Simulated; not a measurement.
# CH5AsOSi: nudged elastic band

- system: CH5AsOSi, SMILES O=C([SiH3])[AsH2]
- method: RKS B3LYP/def2-SVP

It belongs to a series of runs on one base structure; here: band between the two ends. Figures and captions count atoms from 1; the log counts them from 0 in places.

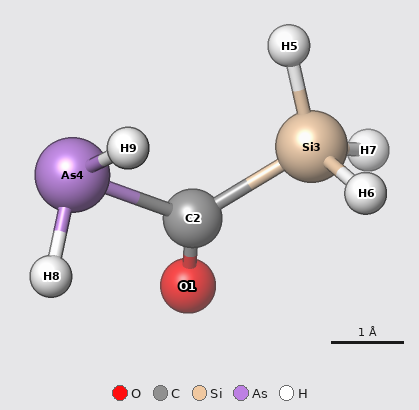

The structure as given in the input (ball-and-stick view, seen at a tilt; atoms are numbered from 1 in the order of the input). Bond lengths as drawn: As–C 2.06 Å, As–H 1.53 Å, C–O 1.20 Å, C–Si 1.95 Å and H–Si 1.49 Å.

### Input
```yaml
crystal:
  periodic: [false, false, false]
  atoms:
    - { symbol: O, position_ang: [1.404259, -1.438277, -0.187334] }
    - { symbol: C, position_ang: [0.443772, -0.712927, -0.178418] }
    - { symbol: Si, position_ang: [0.629042, 1.210605, -0.441535] }
    - { symbol: As, position_ang: [-1.436679, -1.508898, 0.06103] }
    - { symbol: H, position_ang: [-0.618281, 1.750094, -1.054889] }
    - { symbol: H, position_ang: [0.821104, 1.818355, 0.906262] }
    - { symbol: H, position_ang: [1.809806, 1.483278, -1.304926] }
    - { symbol: H, position_ang: [-1.018069, -2.317264, 1.286061] }
    - { symbol: H, position_ang: [-1.946454, -0.331267, 0.89675] }
basis:
  gaussian: { orbitals: def2-SVP }
hamiltonian:
  xc: b3lyp
neb:
  order_check: false
  images: 7
  f_tol: 0.03
  max_iterations: 60
  final_atoms:
    - { symbol: O, position_ang: [1.33046574, -1.03517312, 1.09394046] }
    - { symbol: C, position_ang: [0.51514612, -0.59416468, 0.32602516] }
    - { symbol: Si, position_ang: [0.65632698, 1.2297258, -0.351451] }
    - { symbol: As, position_ang: [-1.02191513, -1.78594425, -0.33705072] }
    - { symbol: H, position_ang: [-0.05355993, 2.10947708, 0.62072367] }
    - { symbol: H, position_ang: [2.09078545, 1.61416059, -0.44456463] }
    - { symbol: H, position_ang: [-0.00984347, 1.32192709, -1.68238914] }
    - { symbol: H, position_ang: [-1.36842177, -2.25471225, 1.07363515] }
    - { symbol: H, position_ang: [-2.05048399, -0.65159727, -0.31586795] }
  initial_path:
    images:
      - { positions_ang: [[1.404259, -1.438277, -0.187334], [0.443772, -0.712927, -0.178418], [0.629042, 1.210605, -0.441535], [-1.436679, -1.508898, 0.06103], [-0.618281, 1.750094, -1.054889], [0.821104, 1.818355, 0.906262], [1.809806, 1.483278, -1.304926], [-1.018069, -2.317264, 1.286061], [-1.946454, -0.331267, 0.89675]] }
      - { positions_ang: [[1.44321307, -1.41348894, -0.046334], [0.46050529, -0.71034912, -0.1309429], [0.61293047, 1.18784844, -0.39893983], [-1.35087002, -1.54279288, -0.00471986], [-0.64441755, 1.74089423, -0.78776797], [1.02253168, 1.79469701, 0.82212324], [1.59316586, 1.45598015, -1.40913488], [-1.07431149, -2.22173676, 1.29147735], [-1.97424729, -0.33735313, 0.64723986]] }
      - { positions_ang: [[1.48216714, -1.38870088, 0.09466599], [0.47723857, -0.70777125, -0.08346779], [0.59681894, 1.16509188, -0.35634466], [-1.26506104, -1.57668776, -0.07046973], [-0.67055411, 1.73169446, -0.52064695], [1.22395936, 1.77103903, 0.73798447], [1.37652571, 1.42868231, -1.51334375], [-1.13055399, -2.12620952, 1.2968937], [-2.00204059, -0.34343926, 0.39772972]] }
      - { positions_ang: [[1.52112121, -1.36391282, 0.23566599], [0.49397186, -0.70519337, -0.03599269], [0.58070742, 1.14233532, -0.3137495], [-1.17925207, -1.61058264, -0.13621959], [-0.69669066, 1.72249468, -0.25352592], [1.42538703, 1.74738104, 0.65384571], [1.15988557, 1.40138446, -1.61755263], [-1.18679648, -2.03068228, 1.30231005], [-2.02983388, -0.3495254, 0.14821958]] }
      - { positions_ang: [[1.56007528, -1.33912476, 0.37666598], [0.51070514, -0.7026155, 0.01148241], [0.56459589, 1.11957876, -0.27115433], [-1.09344309, -1.64447752, -0.20196946], [-0.72282721, 1.71329491, 0.01359511], [1.62681471, 1.72372305, 0.56970695], [0.94324543, 1.37408661, -1.72176151], [-1.24303897, -1.93515504, 1.3077264], [-2.05762717, -0.35561153, -0.10129055]] }
      - { positions_ang: [[1.5026729, -1.26313685, 0.5559846], [0.51181539, -0.67550279, 0.0901181], [0.58752866, 1.14711552, -0.2912285], [-1.0755611, -1.6798442, -0.23573977], [-0.55551039, 1.81234045, 0.16537725], [1.7428074, 1.69633243, 0.31613905], [0.7049732, 1.36104673, -1.71191841], [-1.27438467, -2.01504434, 1.24920359], [-2.05584138, -0.42960796, -0.1549349]] }
      - { positions_ang: [[1.44527051, -1.18714894, 0.73530322], [0.51292563, -0.64839009, 0.16875378], [0.61046143, 1.17465228, -0.31130267], [-1.05767911, -1.71521088, -0.26951009], [-0.38819357, 1.911386, 0.31715939], [1.85880008, 1.66894182, 0.06257116], [0.46670098, 1.34800685, -1.70207532], [-1.30573037, -2.09493365, 1.19068077], [-2.05405558, -0.5036044, -0.20857925]] }
      - { positions_ang: [[1.38786812, -1.11116103, 0.91462184], [0.51403588, -0.62127738, 0.24738947], [0.6333942, 1.20218904, -0.33137684], [-1.03979712, -1.75057756, -0.30328041], [-0.22087675, 2.01043154, 0.46894153], [1.97479277, 1.6415512, -0.19099673], [0.22842875, 1.33496697, -1.69223223], [-1.33707607, -2.17482295, 1.13215796], [-2.05226979, -0.57760083, -0.2622236]] }
      - { positions_ang: [[1.33046574, -1.03517312, 1.09394046], [0.51514612, -0.59416468, 0.32602516], [0.65632698, 1.2297258, -0.351451], [-1.02191513, -1.78594425, -0.33705072], [-0.05355993, 2.10947708, 0.62072367], [2.09078545, 1.61416059, -0.44456463], [-0.00984347, 1.32192709, -1.68238914], [-1.36842177, -2.25471225, 1.07363515], [-2.05048399, -0.65159727, -0.31586795]] }
```

Run on 2 threads of Arm Neoverse V1, 24 GiB of memory available, shared host.

Run as:
```bash
dft run input.yaml --threads 2 --pin off --max-ram 3072MiB --backend cpu --events-out ev --progress --plain --runs-dir out
```

### What the program printed
```
Engine: dft, aarch64-unknown-linux-gnu
Functional definition: B3LYP
  parameter a0 = 0.2
  parameter ax = 0.72
  parameter ac = 0.81
  exchange = (1 - a0 - ax)*slater_x + ax*b88_x + a0*exact_x
  correlation = (1 - ac)*vwn_rpa_c + ac*lyp_c
1086 factors; integrals over basis functions are off by at most 3.3e-4 eV
mean field evaluation 1: about -71869.0016 eV, gradient 4.3e1 eV
mean field evaluation 2: about -71850.2199 eV, gradient 1.0e2 eV
mean field evaluation 4: about -71872.5298 eV, gradient 8.0e0 eV
mean field evaluation 8: about -71872.7009 eV, gradient 3.9e-1 eV
mean field evaluation 16: about -71872.7012 eV, gradient 8.2e-5 eV
mean field -71872.70123492 eV, -2641.2730533167 hartree, gradient 8.2e-5 eV, S^2 0.000000; 0 other end points of the search recorded, 0 dependent functions left out
the calculation of the forces begins
reference -71872.70147783 eV, -2641.2730622433 hartree; 33, 33 occupied and 70, 70 virtual orbitals, 1086 factors
1086 factors; integrals over basis functions are off by at most 5.6e-4 eV
mean field evaluation 32: about -71872.7013 eV, gradient 8.1e-5 eV
mean field -71872.70130015 eV, -2641.2730557140 hartree, gradient 8.1e-5 eV, S^2 0.000000; 0 other end points of the search recorded, 0 dependent functions left out
[... from here on the field's lines of each further geometry are left out, up to the last ...]
NEB iter   1: max|band force component| = 4.767e0 eV/Å  barrier→ = 0.6004 eV  barrier← = 0.6005 eV  Δτ_max = 0.1729 Å  (242 SCF iters)
NEB iter   2: max|band force component| = 2.353e0 eV/Å  barrier→ = 0.2047 eV  barrier← = 0.2047 eV  Δτ_max = 0.1964 Å  (210 SCF iters)
NEB iter   3: max|band force component| = 1.473e0 eV/Å  barrier→ = 0.2632 eV  barrier← = 0.2633 eV  Δτ_max = 0.1118 Å  (216 SCF iters)
NEB iter   4: max|band force component| = 5.693e-1 eV/Å  barrier→ = 0.0483 eV  barrier← = 0.0484 eV  Δτ_max = 0.0151 Å  (213 SCF iters)
NEB iter   5: max|band force component| = 3.811e-1 eV/Å  barrier→ = 0.0391 eV  barrier← = 0.0391 eV  CI = image 4  Δτ_max = 0.0227 Å  (188 SCF iters)
NEB iter   6: max|band force component| = 8.615e-2 eV/Å  barrier→ = 0.0345 eV  barrier← = 0.0345 eV  CI = image 4  Δτ_max = 0.0297 Å  (185 SCF iters)
NEB iter   7: max|band force component| = 9.097e-2 eV/Å  barrier→ = 0.0329 eV  barrier← = 0.0330 eV  CI = image 4  Δτ_max = 0.0149 Å  (189 SCF iters)
NEB iter   8: max|band force component| = 7.610e-2 eV/Å  barrier→ = 0.0320 eV  barrier← = 0.0321 eV  CI = image 4  Δτ_max = 0.0298 Å  (183 SCF iters)
NEB iter   9: max|band force component| = 5.795e-2 eV/Å  barrier→ = 0.0306 eV  barrier← = 0.0307 eV  CI = image 4  Δτ_max = 0.0596 Å  (179 SCF iters)
NEB iter  10: max|band force component| = 9.830e-2 eV/Å  barrier→ = 0.0283 eV  barrier← = 0.0284 eV  CI = image 4  Δτ_max = 0.0297 Å  (180 SCF iters)
NEB iter  11: max|band force component| = 1.506e-1 eV/Å  barrier→ = 0.0271 eV  barrier← = 0.0272 eV  CI = image 4  Δτ_max = 0.0149 Å  (188 SCF iters)
NEB iter  12: max|band force component| = 5.549e-2 eV/Å  barrier→ = 0.0266 eV  barrier← = 0.0266 eV  CI = image 4  Δτ_max = 0.0297 Å  (193 SCF iters)
NEB iter  13: max|band force component| = 4.906e-2 eV/Å  barrier→ = 0.0255 eV  barrier← = 0.0255 eV  CI = image 4  Δτ_max = 0.0297 Å  (181 SCF iters)
NEB iter  14: max|band force component| = 4.682e-2 eV/Å  barrier→ = 0.0244 eV  barrier← = 0.0245 eV  CI = image 4  Δτ_max = 0.0297 Å  (174 SCF iters)
NEB iter  15: max|band force component| = 4.113e-2 eV/Å  barrier→ = 0.0234 eV  barrier← = 0.0235 eV  CI = image 4  Δτ_max = 0.0297 Å  (177 SCF iters)
NEB iter  16: max|band force component| = 3.458e-2 eV/Å  barrier→ = 0.0225 eV  barrier← = 0.0225 eV  CI = image 4  Δτ_max = 0.0594 Å  (181 SCF iters)
NEB iter  17: max|band force component| = 2.663e-2 eV/Å  barrier→ = 0.0209 eV  barrier← = 0.0210 eV  CI = image 4  Δτ_max = 0.0595 Å  (179 SCF iters)
NEB iter  18: max|band force component| = 1.165e-1 eV/Å  barrier→ = 0.0199 eV  barrier← = 0.0200 eV  CI = image 5  Δτ_max = 0.0597 Å  (26 SCF iters)
NEB iter  19: max|band force component| = 8.209e-2 eV/Å  barrier→ = 0.0202 eV  barrier← = 0.0203 eV  CI = image 5  Δτ_max = 0.0594 Å  (185 SCF iters)
NEB iter  20: max|band force component| = 2.919e-1 eV/Å  barrier→ = 0.0226 eV  barrier← = 0.0226 eV  CI = image 4  Δτ_max = 0.0298 Å  (193 SCF iters)
NEB iter  21: max|band force component| = 1.910e-1 eV/Å  barrier→ = 0.0201 eV  barrier← = 0.0202 eV  CI = image 5  Δτ_max = 0.0153 Å  (185 SCF iters)
the calculation of the forces begins
reference -71872.69781966 eV, -2641.2729278082 hartree; 33, 33 occupied and 70, 70 virtual orbitals, 1086 factors
1086 factors; integrals over basis functions are off by at most 3.3e-4 eV
mean field evaluation 1024: about -71872.6809 eV, gradient 4.0e-1 eV
mean field -71872.68121855 eV, -2641.2723177286 hartree, gradient 2.1e-5 eV, S^2 0.000000; 1 other end points of the search recorded, 0 dependent functions left out
the calculation of the forces begins
reference -71872.68146331 eV, -2641.2723267232 hartree; 33, 33 occupied and 70, 70 virtual orbitals, 1086 factors
NEB iter  22: max|band force component| = 1.610e-2 eV/Å  barrier→ = 0.0200 eV  barrier← = 0.0201 eV  CI = image 5  Δτ_max = 0.0000 Å  (370 SCF iters)
```

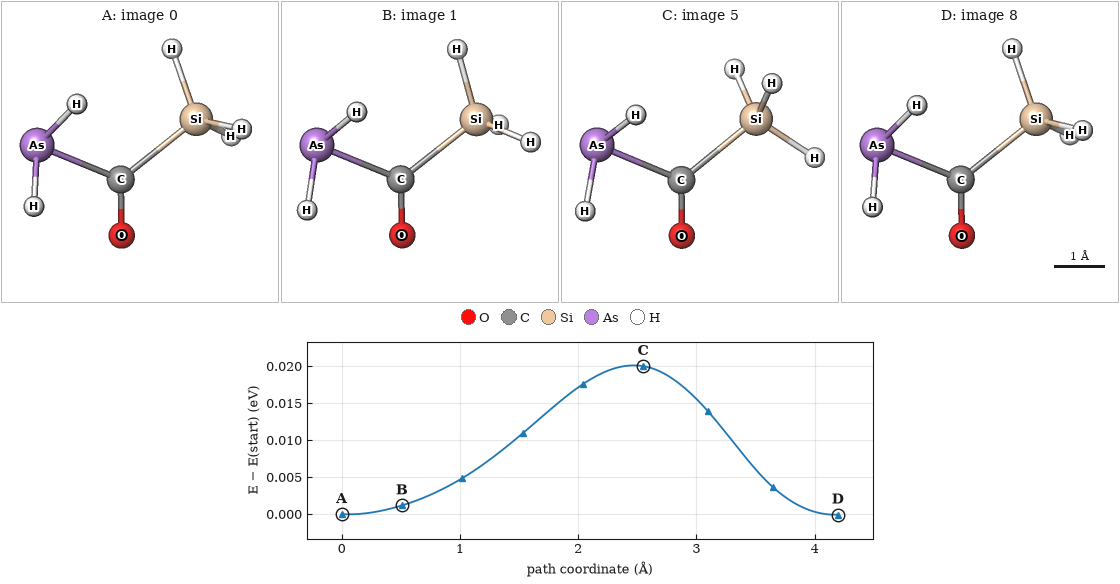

Images of the last band (counted from 0; ball-and-stick, seen at a tilt) above the energy along the path; the line is a cubic interpolation that uses the forces. The highest image is number 5, 0.020 eV above the start and 0.020 eV above the end (the climbing image); start and end have the same energy. The path is 4.20 Å long. The band converged in 22 iterations.

```
Total energy: -71872.68146331 eV, -2641.2723267232 hartree
Atom 0 at     1.397413    -1.210606     0.710553 Å, force    -0.005889    -0.001056    -0.001109 eV/Å
Atom 1 at     0.488391    -0.618138     0.190061 Å, force     0.012024     0.007121     0.001732 eV/Å
Atom 2 at     0.677571     1.251836    -0.343622 Å, force    -0.002387    -0.003162     0.000847 eV/Å
Atom 3 at    -1.235884    -1.624168    -0.314577 Å, force    -0.002090    -0.003952    -0.001939 eV/Å
Atom 4 at    -0.550951     2.008798     0.030332 Å, force     0.000626    -0.000663     0.000892 eV/Å
Atom 5 at     1.881715     1.826398     0.313298 Å, force     0.000566     0.000229    -0.000802 eV/Å
Atom 6 at     0.826838     1.274724    -1.828296 Å, force    -0.001042     0.000049     0.000246 eV/Å
Atom 7 at    -1.236843    -2.418627     0.987840 Å, force    -0.000979     0.001511     0.000363 eV/Å
Atom 8 at    -2.159750    -0.536518     0.237413 Å, force    -0.000829    -0.000077    -0.000230 eV/Å
Dipole moment:    -0.224365     0.268269    -0.079733 e Å
this run last wrote the band of iteration 22 to [file]; this run last wrote the band within `neb.f_tol` of iteration 17 to [file]
```

### The last band as extended XYZ (Å, eV, eV/Å)
```
9
Properties=species:S:1:pos:R:3:forces:R:3 image=0 energy=-71872.70124
O     1.4043   -1.4383   -0.1873   -0.0086   0.0073   0.0010
C     0.4438   -0.7129   -0.1784    0.0102  -0.0112   0.0019
Si    0.6290    1.2106   -0.4415   -0.0001   0.0054  -0.0035
As   -1.4367   -1.5089    0.0610   -0.0008   0.0022   0.0004
H    -0.6183    1.7501   -1.0549   -0.0020   0.0008  -0.0003
H     0.8211    1.8184    0.9063   -0.0001  -0.0022   0.0006
H     1.8098    1.4833   -1.3049    0.0007  -0.0007   0.0003
H    -1.0181   -2.3173    1.2861    0.0001  -0.0022  -0.0003
H    -1.9465   -0.3313    0.8968    0.0005   0.0006  -0.0002
9
Properties=species:S:1:pos:R:3:forces:R:3 image=1 energy=-71872.70006
O     1.4266   -1.3647    0.0518    0.0000   0.0009  -0.0032
C     0.4460   -0.6789   -0.0826    0.0033  -0.0047   0.0018
Si    0.6389    1.2304   -0.4407   -0.0014   0.0003  -0.0011
As   -1.4259   -1.5168   -0.0241   -0.0028   0.0029   0.0003
H    -0.6582    1.8062   -0.8972    0.0004  -0.0003  -0.0018
H     1.0561    1.8740    0.8367   -0.0020  -0.0008   0.0009
H     1.6916    1.4174   -1.4763    0.0013   0.0006   0.0017
H    -1.0823   -2.4110    1.1636    0.0018   0.0012   0.0007
H    -2.0043   -0.4028    0.8517   -0.0005  -0.0001   0.0006
9
Properties=species:S:1:pos:R:3:forces:R:3 image=2 energy=-71872.69638
O     1.4247   -1.2994    0.2638    0.0040   0.0001  -0.0086
C     0.4454   -0.6469    0.0073    0.0022  -0.0074   0.0138
Si    0.6525    1.2472   -0.4229   -0.0027  -0.0012  -0.0057
As   -1.4011   -1.5300   -0.1117   -0.0118   0.0059   0.0029
H    -0.6701    1.8749   -0.7037    0.0001  -0.0006  -0.0033
H     1.2998    1.9040    0.7458   -0.0044  -0.0014   0.0028
H     1.5341    1.3481   -1.6190    0.0037   0.0016   0.0027
H    -1.1276   -2.4732    1.0559    0.0094  -0.0008  -0.0016
H    -2.0693   -0.4710    0.7674   -0.0005   0.0038  -0.0029
9
Properties=species:S:1:pos:R:3:forces:R:3 image=3 energy=-71872.69033
O     1.4123   -1.2542    0.4516   -0.0075  -0.0016  -0.0086
C     0.4515   -0.6250    0.0892    0.0156   0.0000   0.0057
Si    0.6657    1.2564   -0.3922   -0.0052   0.0026  -0.0017
As   -1.3584   -1.5464   -0.2007   -0.0042  -0.0006  -0.0090
H    -0.6587    1.9356   -0.4744    0.0013  -0.0017  -0.0068
H     1.5278    1.9032    0.6335   -0.0046  -0.0016   0.0035
H     1.3339    1.2967   -1.7240    0.0060   0.0007   0.0021
H    -1.1615   -2.4999    0.9738    0.0010   0.0049   0.0038
H    -2.1241   -0.5128    0.6263   -0.0024  -0.0027   0.0110
9
Properties=species:S:1:pos:R:3:forces:R:3 image=4 energy=-71872.68367
O     1.3992   -1.2294    0.6014   -0.0059  -0.0012  -0.0053
C     0.4666   -0.6170    0.1491    0.0084   0.0055   0.0001
Si    0.6755    1.2593   -0.3549   -0.0007  -0.0020  -0.0002
As   -1.2962   -1.5821   -0.2840   -0.0002  -0.0002  -0.0025
H    -0.6216    1.9813   -0.2212   -0.0009  -0.0011  -0.0054
H     1.7198    1.8717    0.5090   -0.0024   0.0012   0.0031
H     1.1051    1.2817   -1.7832    0.0045   0.0004   0.0009
H    -1.1983   -2.4767    0.9476   -0.0026  -0.0007   0.0010
H    -2.1616   -0.5352    0.4192   -0.0004  -0.0017   0.0083
9
Properties=species:S:1:pos:R:3:forces:R:3 image=5 energy=-71872.68122
O     1.3974   -1.2106    0.7106   -0.0059  -0.0011  -0.0011
C     0.4884   -0.6181    0.1901    0.0120   0.0071   0.0017
Si    0.6776    1.2518   -0.3436   -0.0024  -0.0032   0.0008
As   -1.2359   -1.6242   -0.3146   -0.0021  -0.0040  -0.0019
H    -0.5510    2.0088    0.0303    0.0006  -0.0007   0.0009
H     1.8817    1.8264    0.3133    0.0006   0.0002  -0.0008
H     0.8268    1.2747   -1.8283   -0.0010   0.0000   0.0002
H    -1.2368   -2.4186    0.9878   -0.0010   0.0015   0.0004
H    -2.1597   -0.5365    0.2374   -0.0008  -0.0001  -0.0002
9
Properties=species:S:1:pos:R:3:forces:R:3 image=6 energy=-71872.68733
O     1.4068   -1.1885    0.8070   -0.0080   0.0008   0.0027
C     0.5175   -0.6264    0.2232    0.0165   0.0060   0.0006
Si    0.6710    1.2373   -0.3376   -0.0026  -0.0008   0.0035
As   -1.1654   -1.6823   -0.3225   -0.0001  -0.0063   0.0001
H    -0.4426    2.0159    0.2757    0.0036  -0.0002   0.0066
H     1.9918    1.7753    0.0844    0.0031   0.0000  -0.0063
H     0.5280    1.2789   -1.8226   -0.0088  -0.0013   0.0015
H    -1.2919   -2.3169    1.0595   -0.0049   0.0020   0.0003
H    -2.1268   -0.5396    0.0160    0.0011  -0.0002  -0.0089
9
Properties=species:S:1:pos:R:3:forces:R:3 image=7 energy=-71872.69758
O     1.3975   -1.1385    0.9313    0.0004   0.0019   0.0069
C     0.5362   -0.6243    0.2674    0.0059  -0.0030  -0.0062
Si    0.6617    1.2249   -0.3403   -0.0011   0.0005   0.0047
As   -1.0932   -1.7368   -0.3242    0.0007   0.0030   0.0043
H    -0.2823    2.0348    0.4821    0.0033   0.0013   0.0048
H     2.0560    1.7169   -0.1756    0.0014  -0.0014  -0.0057
H     0.2363    1.2827   -1.7689   -0.0075  -0.0006   0.0018
H    -1.3489   -2.2368    1.0951   -0.0026   0.0007  -0.0001
H    -2.0747   -0.5692   -0.1839   -0.0005  -0.0024  -0.0104
9
Properties=species:S:1:pos:R:3:forces:R:3 image=8 energy=-71872.70130
O     1.3305   -1.0352    1.0939   -0.0083   0.0042  -0.0076
C     0.5151   -0.5942    0.3260    0.0111  -0.0029   0.0079
Si    0.6563    1.2297   -0.3515   -0.0016   0.0033   0.0000
As   -1.0219   -1.7859   -0.3371   -0.0047  -0.0020   0.0015
H    -0.0536    2.1095    0.6207    0.0015  -0.0010  -0.0018
H     2.0908    1.6142   -0.4446   -0.0006  -0.0001   0.0002
H    -0.0098    1.3219   -1.6824    0.0011  -0.0010   0.0022
H    -1.3684   -2.2547    1.0736    0.0005   0.0014  -0.0030
H    -2.0505   -0.6516   -0.3159    0.0011  -0.0019   0.0005
```

### Key numbers

```csv
quantity,value
outcome,converged
"highest image above the start",0.020 eV
"highest image above the end",0.020 eV
wall time,6.1 min (CPU time 12 min)
peak memory,0.23 GiB
```

### Remarks

Whether the highest image is a saddle point, and of what order, was not checked.
